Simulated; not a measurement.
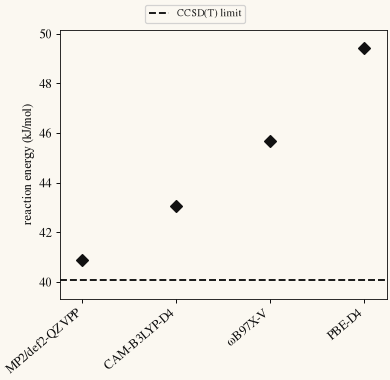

Electronic reaction energy of GeHClF₂ ([F][GeH]([F])[Cl]) + CH₅N (CN) → CH₅F₂GeN (C[NH][GeH]([F])[F]) + HCl (Cl) (SMILES in brackets) at several levels (functionals in def2-TZVPP unless a basis is named), isolated molecules at PBE0-D4 triple-zeta geometries, minima by their frequencies, no zero-point or thermal terms. The line is frozen-core CCSD(T) at the basis limit (MP2 extrapolated from triple and quadruple zeta, plus CCSD(T) less MP2 in a smaller set). The distance of MP2/def2-QZVPP to the limit includes basis error.

Question: Which level comes closest to the line (CCSD(T) limit), and which misses most?

Answer: Closest MP2/def2-QZVPP (40.9 kJ/mol), against 40.1 kJ/mol; farthest PBE-D4 (49.4 kJ/mol).

Question: Give the values.

Answer:
```tsv
level	kJ/mol	less CCSD(T) limit
MP2/def2-QZVPP	40.9	0.8
CAM-B3LYP-D4	43.1	3.0
ωB97X-V	45.7	5.6
PBE-D4	49.4	9.3
CCSD(T) limit	40.1	0.0
```

Note: no scalar relativity up to krypton; outer-core shells are correlated without core-valence functions, which makes the correlated values less sure; one conformer of each flexible molecule.
